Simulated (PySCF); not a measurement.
## AlNH₂ClF: single-point calculation

AlNH₂ClF, computed with SVWN5/aug-cc-pVDZ, RKS (PySCF 2.14.0).

A bond length was changed on purpose from its optimised value.

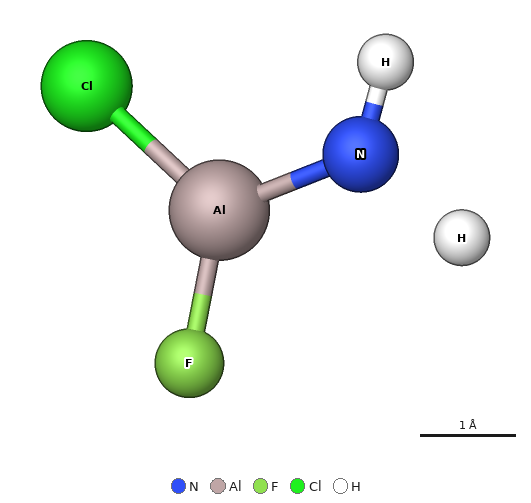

The structure (ball-and-stick view, seen at an oblique angle). Sticks mark near contacts.

### Input file (job.py)
```python
from pyscf import gto, dft

mol = gto.M(
    atom='''
N     -0.551074     1.215319    -0.663540
Al    -0.050675    -2.038223    -0.440363
F      1.629859    -3.184153     1.900630
Cl    -1.550362    -4.514331    -3.097129
H      0.465440     3.139780     1.180701
H     -1.557920     2.053223    -2.041339
''',
    basis='aug-cc-pvdz',
    unit='bohr',
    verbose=3,
    max_memory=1860,
    spin=0,
)

mf = dft.RKS(mol)
mf.xc = 'svwn'
mf.grids.level = 5
mf.conv_tol = 1e-10
mf.kernel()
if not mf.converged:
    mf = mf.newton().run(mf.mo_coeff, mf.mo_occ)

etot = mf.e_tot
print('E(%s) = %.9f' % ('SVWN5', etot))
```

Launch command:
```bash
OMP_NUM_THREADS=1 python job.py
```

### Output
```
converged SCF energy = -854.931929764193
E(SVWN5) = -854.931929764
```

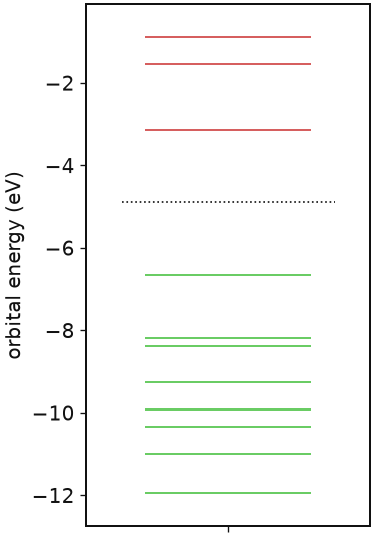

Orbital energies near the frontier; the dotted line parts filled from empty levels, and levels within 0.02 eV of each other stand side by side. Highest filled −6.65 eV, lowest empty −3.13 eV, 3.52 eV apart.

### Results in brief

| quantity | value |
| --- | --- |
| outcome | converged |
| total energy | −854.931930 hartree |
| basis functions | 118 |
| HOMO | −6.65 eV |
| LUMO | −3.13 eV |
| dipole moment | 2.68 D |
| hardware | 1 thread of Intel Xeon @ 2.70GHz, 189 GiB of memory available, shared host |
| wall time | 15 s |
| peak memory | 0.44 GiB |
